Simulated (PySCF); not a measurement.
**C7H10OSi: density, localisation and related maps**

| atom | x (Å) | y (Å) | z (Å) |
| --- | --- | --- | --- |
| C | 4.8555 | -0.4888 | -0.6835 |
| C | 3.8399 | 0.0533 | -0.3416 |
| C | 2.6341 | 0.7249 | 0.0781 |
| O | 2.6468 | 1.8304 | 0.5787 |
| C | 1.4078 | -0.0623 | -0.1630 |
| C | 0.2064 | 0.4136 | 0.1683 |
| Si | -1.4470 | -0.4674 | -0.0755 |
| C | -2.2688 | -0.6642 | 1.6290 |
| C | -2.5347 | 0.6218 | -1.1935 |
| H | 5.7399 | -0.9694 | -0.9853 |
| H | 1.5351 | -1.0340 | -0.6183 |
| H | 0.2011 | 1.4011 | 0.6197 |
| H | -1.2140 | -1.7819 | -0.6958 |
| H | -3.2307 | -1.1605 | 1.5432 |
| H | -2.4399 | 0.3009 | 2.0979 |
| H | -1.6541 | -1.2516 | 2.3044 |
| H | -3.5054 | 0.1640 | -1.3581 |
| H | -2.0763 | 0.7815 | -2.1650 |
| H | -2.7053 | 1.5976 | -0.7471 |

Geometry: GFN2-xTB.

These are results of PBE0/pcSseg-1, SCF density, gas phase, non-relativistic in PySCF 2.14.0, not measurements.

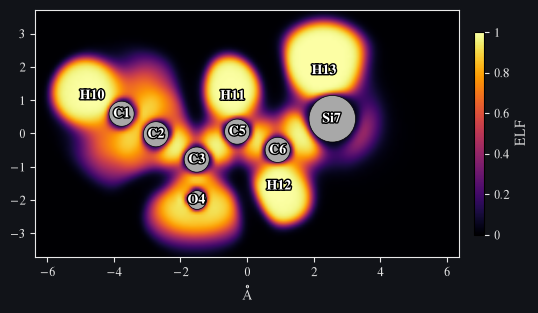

Figure 1. ELF on the plane of atoms O4, C3 and C5. Grey discs cover the atomic cores.

> What do the fields say about this system?

- The plane passes through C, O, Si and H nuclei.
- C–C (1.20 Å): the ELF peaks at about 0.85 between the atoms; a short, multiple covalent bond.
- C–O (1.21 Å): the ELF peaks at about 0.85 between the atoms: a multiple bond.
- C–Si (1.89 Å): the ELF peaks at about 1 between the atoms (localised, covalent bonding).
- C–H (1.05 Å): the ELF climbs to about 1 towards the hydrogen, as it does in any bond to H (an ordinary covalent bond to hydrogen).
- C–C (1.33 Å): the ELF peaks at about 0.95 between the atoms (a short, multiple covalent bond).
- The ELF also peaks beside O4, away from the bonds: lone-pair regions.

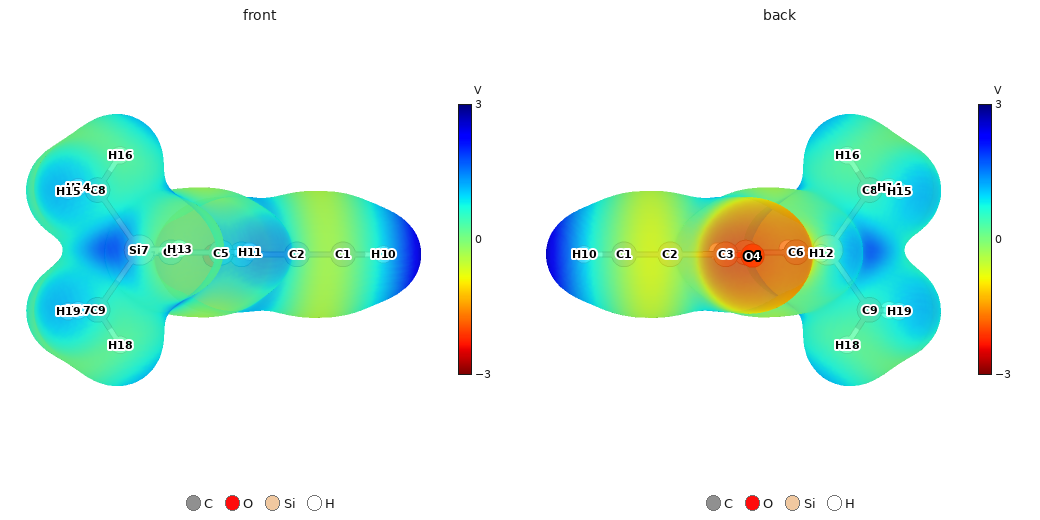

Figure 2. The molecular electrostatic potential painted on the density surface at 0.004 e/bohr³, seen from the front and from behind; red is negative and blue positive.

> Which sites attract a positive test charge, and which a negative one?

A positive charge is drawn to the negative regions and a negative charge to the positive ones. The most negative region (about −1.9 V) lies over O4, the most positive (about +2.4 V) over H10. O4 is a likely acceptor of a hydrogen bond.

> How polar is the molecule by this calculation?

Its dipole moment is 2.80 D.

Timing: the PBE0/pcSseg-1 NMR shielding run behind this (19 atoms in its input) took 2.4 min on one thread of Intel Xeon at 2.5 GHz, with a peak memory of 0.93 GiB. The host was shared with other jobs.
